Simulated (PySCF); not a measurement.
```xyz
8

C    -1.5096    0.1459   -0.1079
C    -0.0750    0.0071    0.0151
C     1.1312   -0.1087    0.1132
C     2.4942   -0.2410    0.2293
N     3.6473   -0.3535    0.3294
H    -1.8069    1.2030   -0.0277
H    -1.8554   -0.2357   -1.0810
H    -2.0257   -0.4170    0.6851
```

Geometry: PBE0-D3(BJ)/def2-SVP.

Computed with wB97X-D/def2-SVPD, SCF density, gas phase (PySCF).

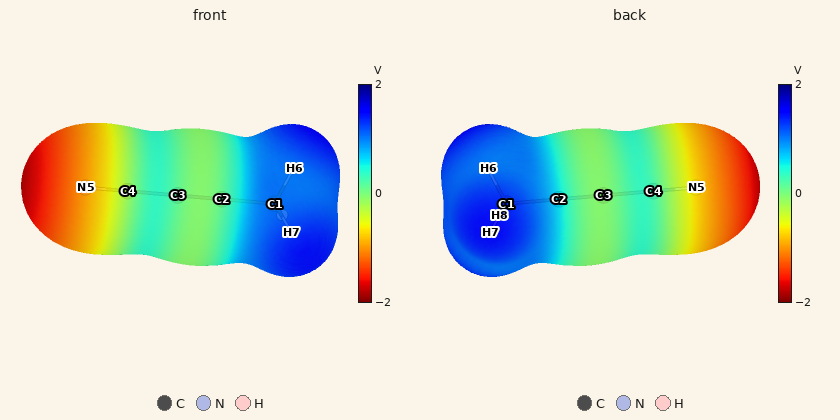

C4H3N (SMILES CC#CC#N). The molecular electrostatic potential painted on the density surface at 0.002 e/bohr³, seen from the front and from behind; red is negative and blue positive.

Q: Which sites attract a positive test charge, and which a negative one?

A: A positive charge is drawn to the negative regions and a negative charge to the positive ones. The most negative region (about −1.8 V, or −42 kcal/mol for a unit charge) lies over N5, the most positive (about +1.5 V, or +35 kcal/mol for a unit charge) over H6, H7 and H8. N5 is a likely acceptor of a hydrogen bond.

Timing: the TDDFT wB97X-D/def2-SVPD run behind this (8 atoms in its input) took 14 s on one thread of AMD EPYC 7B13, with a peak memory of 0.55 GiB. The host was shared with other jobs.
